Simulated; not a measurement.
**CH2O···FH3Si (SMILES C=O.[SiH3]F): density, localisation and related maps**

Input

```
crystal:
  periodic: [false, false, false]
  atoms:
    - {symbol: C, position_ang: [-0.104417, -0.256125, -2.034492]}
    - {symbol: O, position_ang: [0.215990, 0.684328, -1.364403]}
    - {symbol: H, position_ang: [-0.096719, -0.205901, -3.140709]}
    - {symbol: H, position_ang: [-0.420722, -1.212157, -1.579651]}
    - {symbol: Si, position_ang: [0.096784, 0.243124, 1.622901]}
    - {symbol: F, position_ang: [-0.384214, -1.114993, 0.910479]}
    - {symbol: H, position_ang: [0.026382, -0.014000, 3.084588]}
    - {symbol: H, position_ang: [-0.826726, 1.341011, 1.265531]}
    - {symbol: H, position_ang: [1.493642, 0.534613, 1.235857]}
basis:
  gaussian: {orbitals: "def2-TZVPPD.json"}
hamiltonian: {xc: pbe0, dispersion: d4}
output: {orbitals: {seedname: orbitals}}
```

Launched as:

```sh
dft run in.yaml --threads 4 --pin off --events-out ev --progress --plain --max-ram 9574MiB
```

Geometry: PBE0-D4/def2-TZVP.

Level of theory: RKS PBE0-D4/def2-TZVPPD.

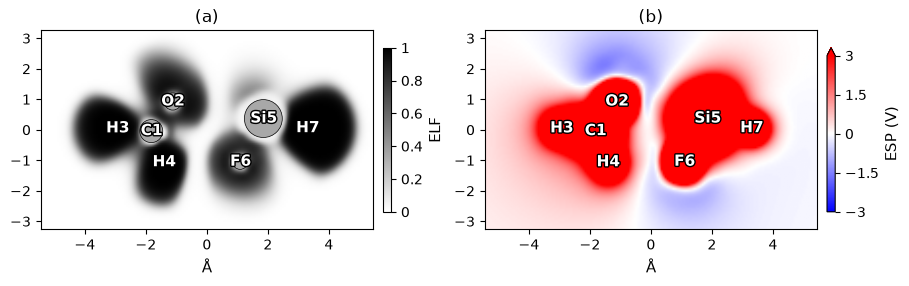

Figure 1. (a) ELF; (b) molecular electrostatic potential on the plane of atoms F6, Si5 and H7. Grey discs cover the atomic cores in the ELF map.

Question: Interpret the plot.

Answer: The section cuts through C, O, H, Si and F sites. Si5···O2 (3.02 Å): the ELF dips to about 0.05 between them. C–O (1.20 Å): the ELF peaks at about 0.85 between the atoms: a short, multiple covalent bond. Si–F (1.61 Å): the ELF peaks at about 0.85 in the valence shell of F, 0.6 Å from its nucleus, and is about 0.50 at the midpoint. C–H (1.10 Å): the ELF climbs to about 1 towards the hydrogen, as it does in any bond to H (an ordinary covalent bond to hydrogen). Si–H (1.49 Å): the ELF climbs to about 1 towards the hydrogen. The ELF also peaks beside F6 and O2, away from the bonds: lone-pair regions. Outside the dense part of the complex the potential is most negative (−1.5 V) near O2.

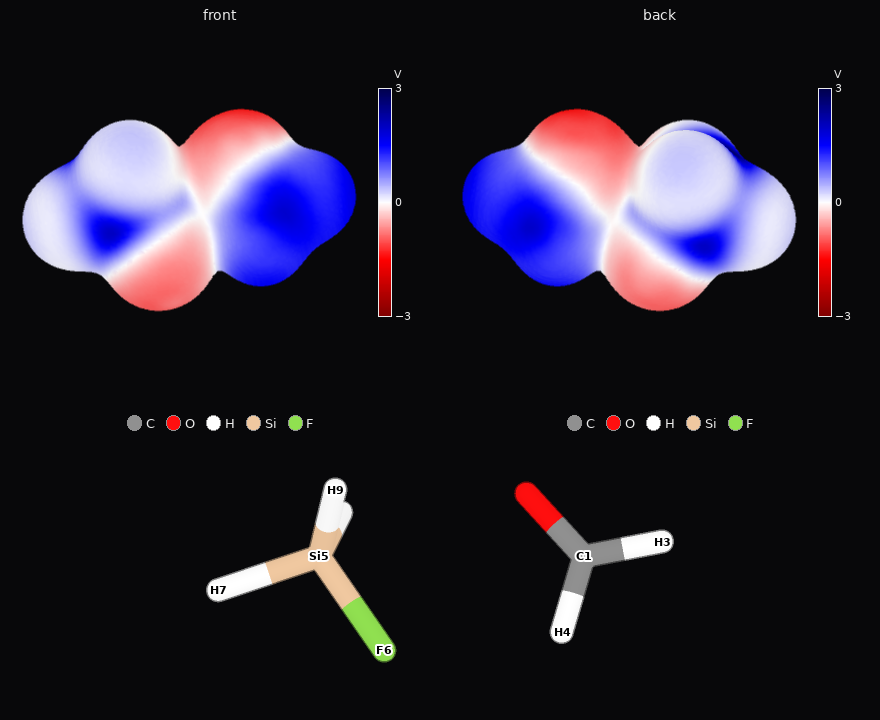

Figure 2. The electrostatic potential painted on the density surface at 0.004 e/bohr³, seen from the front and from behind; the colour scale runs from red (negative) to blue (positive). The bare structure is drawn below in the same view.

Question: Which sites attract a positive test charge, and which a negative one?

Answer: A positive charge is drawn to the negative regions and a negative charge to the positive ones. The most negative region (about −1.4 V) lies over O2, the most positive (about +2.4 V) over Si5. O2 is a likely acceptor of a hydrogen bond.

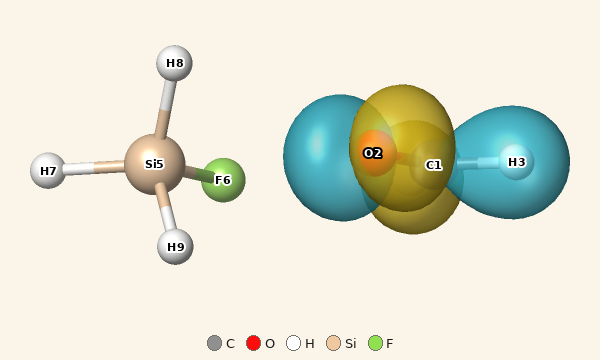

Figure 3. The HOMO at ±0.15 Å⁻³ᐟ² (yellow and cyan are the two phases), seen from one side.

Question: Where does this orbital lie, and at what energy?

Answer: Its weight (Hirshfeld) is mainly on O2 (about 60 %), C1 (about 15 %), H3 (about 10 %) and H4 (about 10 %). Its energy is −7.98 eV.

The run behind this (9 atoms in its input) took 2.4 s of wall time on 4 threads of Arm Neoverse V2. The host was shared with other jobs. The program was a development build.
